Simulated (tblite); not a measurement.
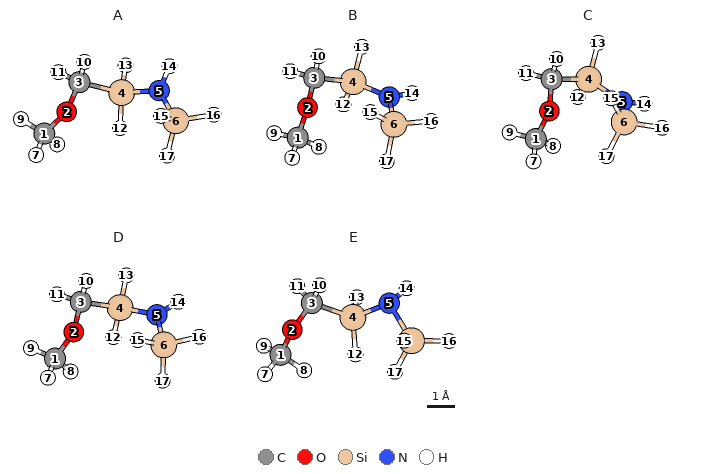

5 geometries from one relaxation of C₂H₁₁NOSi₂, in shuffled order. A ball-and-stick model, seen at a tilt.

All numbers below come from tblite 0.8.0, GFN2-xTB geometry optimisation, gas phase. 

Order the frames from highest to lowest energy.

Answer. E, A, D, B, C. They are steps 0, 69, 134, 176, 227, at +0.937 eV, +0.150 eV, +0.093 eV, +0.054 eV relative to the last. After 227 geometry steps the energy has fallen by 0.937 eV. The largest move after the best rigid fit is that of H12, 2.00 Å. Largest moves by element: H 2.00 Å, N 1.06 Å, Si 0.87 Å, O 0.86 Å, C 0.86 Å. Some distances before and after: Si4–N5 1.802 → 1.719 Å, C3–Si4 1.844 → 1.908 Å, N5–Si6 1.809 → 1.750 Å, C3–H10 1.138 → 1.091 Å. Among the angles between lasting bonds that change: Si4–N5–Si6 110.4° → 130.9°, N5–Si6–H16 112.4° → 102.6°, N5–Si4–H13 104.6° → 112.4°. Among other motions, groups turn about C3–Si4 by about 70°.

The GFN2-xTB geometry optimisation behind this (17 atoms in its input) took 1.5 s on one thread of Intel Xeon Platinum 8488C, with a peak memory of 0.18 GiB. The host was shared with other jobs.
